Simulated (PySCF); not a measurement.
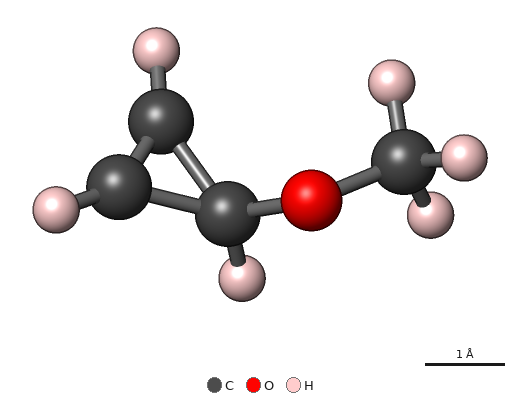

C4H6O, before the relaxation. Style: ball-and-stick. Shown from a free direction.

The start comes from GFN2-xTB.

The calculation used PySCF, PBE0-D3(BJ)/def2-SVP geometry optimisation, gas phase.

```xyz
11

C     1.6918    0.1656    0.1583
O     0.6166   -0.7310    0.3057
C    -0.4751   -0.4186   -0.5182
C    -1.8472   -0.6021    0.0232
C    -1.4567    0.6346   -0.1040
H     2.0444    0.1914   -0.8804
H     1.4105    1.1815    0.4600
H     2.4901   -0.1949    0.8036
H    -0.2571   -0.5785   -1.5764
H    -2.5709   -1.3186    0.3229
H    -1.6411    1.6735    0.0193
```

What does the optimiser find from here?

Answer. The largest move after the best rigid fit is that of H7, 0.11 Å. Largest moves by element: H 0.11 Å, O 0.08 Å, C 0.05 Å. Near-neighbour distances that change, for instance: C4–H10 1.062 → 1.088 Å, C3–H9 1.092 → 1.106 Å, C1–O2 1.408 → 1.395 Å, C3–C4 1.486 → 1.473 Å. The energy falls by 4.85 kJ/mol in 7 geometry steps. The largest force component goes from 1.1 to 0.015 eV/Å. The run took of the order of 25 core-seconds on a shared host.

Step by step:

| step | E − E(0), kJ/mol | largest force component, eV/Å |
| --- | --- | --- |
| 0 | 0.00 | 1.0782 |
| 1 | -2.66 | 0.2112 |
| 2 | -3.57 | 0.2398 |
| 3 | -4.27 | 0.1778 |
| 4 | -4.68 | 0.1135 |
| 5 | -4.79 | 0.0739 |
| 6 | -4.83 | 0.0471 |
| 7 | -4.85 | 0.0148 |

Final geometry:

```xyz
11

C     1.7012    0.1419    0.1489
O     0.5900   -0.6758    0.3534
C    -0.4756   -0.3735   -0.4878
C    -1.8419   -0.6173    0.0070
C    -1.4943    0.6364   -0.0865
H     2.0706    0.0918   -0.8948
H     1.4865    1.2045    0.3794
H     2.5040   -0.2029    0.8160
H    -0.2129   -0.5192   -1.5522
H    -2.5794   -1.3697    0.2782
H    -1.7427    1.6863    0.0522
```

The end point in the same view:

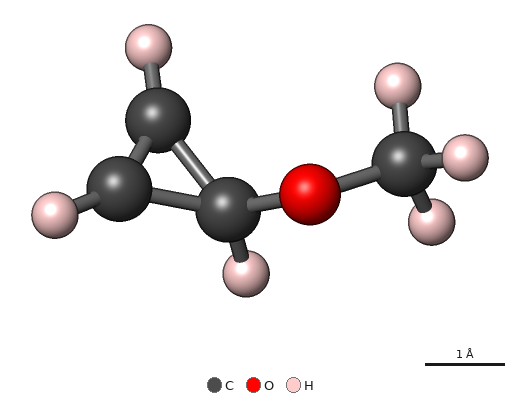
